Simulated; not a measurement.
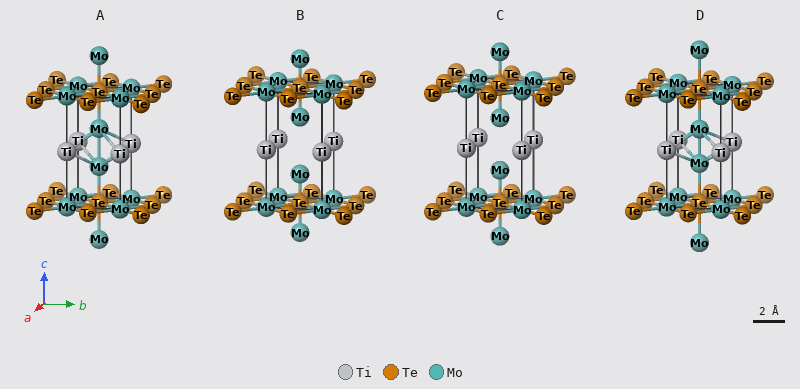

4 geometries from one relaxation of solid TiTeMo3 (a generated structure, set up in P4/mmm) (coarse preliminary run), in shuffled order. Style: ball-and-stick. Shown: the cell of the calculation, slightly off an axis.

Computed with DFT PBE, scalar-relativistic, plane waves, PAW. (plane-wave cutoff 420 eV; k-point mesh 4 × 4 × 2; occupations gaussian; smearing width 0.1 eV; no spin polarisation; cell and atoms relaxed; force threshold 0.04 eV/Å; at most 70 steps)

> Order the frames from highest to lowest energy.

B, C, A, D. They are steps 0, 1, 3, 8, at +12.844 eV per cell of the calculation, +4.743 eV per cell of the calculation, +0.537 eV per cell of the calculation relative to the last. The largest moves relative to the cell, 0.73 Å, are those of Mo atoms. Ti and Te stay in place. Cell: a = b 3.745 → 3.656 Å (−2.4 %), c 7.751 → 7.637 Å (−1.5 %). Volume −6.1 %. Among the contacts that change: Mo–Mo 3.820 → 2.303 Å, Mo–Te 1.966 → 2.667 Å, Mo–Ti 3.265 → 2.830 Å, Mo–Te 2.648 → 2.585 Å. New bonds form: Mo–Mo (3.82 → 2.30 Å). The space group stays P4/mmm (No. 123). After 7 accepted moves (8 points after the start) the energy has fallen by 12.844 eV per cell of the calculation. The largest force component goes from 27 to 0.022 eV/Å. The pressure goes from 34.70 to 0.03 GPa. At 1 point the geometry stayed and the basis and grid were re-selected for the new cell (energy shift of 1.3 meV per cell of the calculation at most each time). Cost: 51 s on 1 thread of AMD EPYC (Zen 3) (shared host), peak memory 0.44 GiB.

Limits of the set-up: the k-point mesh is coarse for a cell with partly filled bands.
